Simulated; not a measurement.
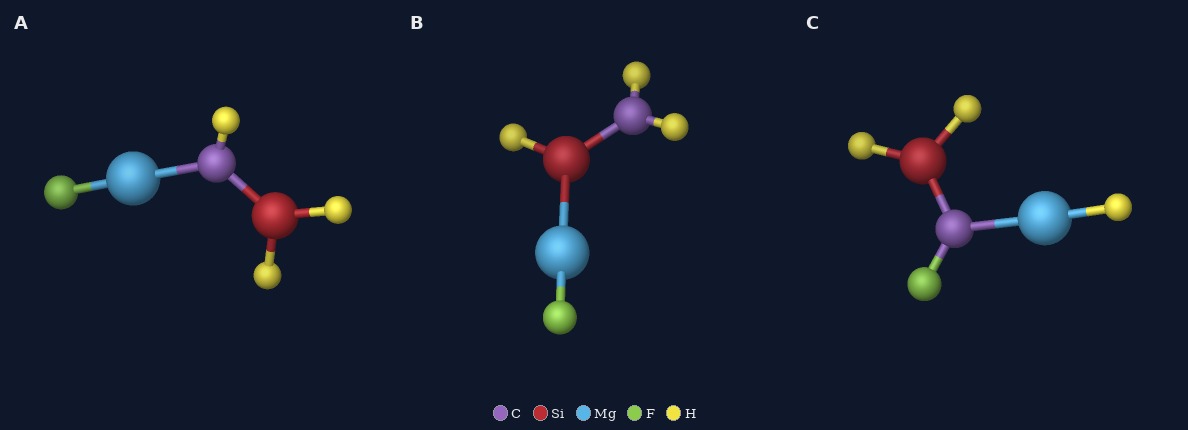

3 stationary structures of one formula. Geometries: PBE0-D4/def2-TZVP. Electronic energies: RHF-CCSD(T) (frozen core)/def2-TZVPP, without zero-point energy. No frequency run is at hand to confirm each as a minimum. Each is one conformer, not always the lowest.

Question: Which is lowest in energy, and by how much?

Answer: B is lowest (Cs); A lies 4.7 kcal/mol above it (Cs), C lies 79.8 kcal/mol above it (Cs).

Timing: 3 timed runs behind this (CCSD(T)/def2-TZVPP; inputs of 7 atoms) took 75 to 77 s of wall time each, on 2 threads of Arm Neoverse V1. The hosts were shared, so the times are rough. The program was a development build.
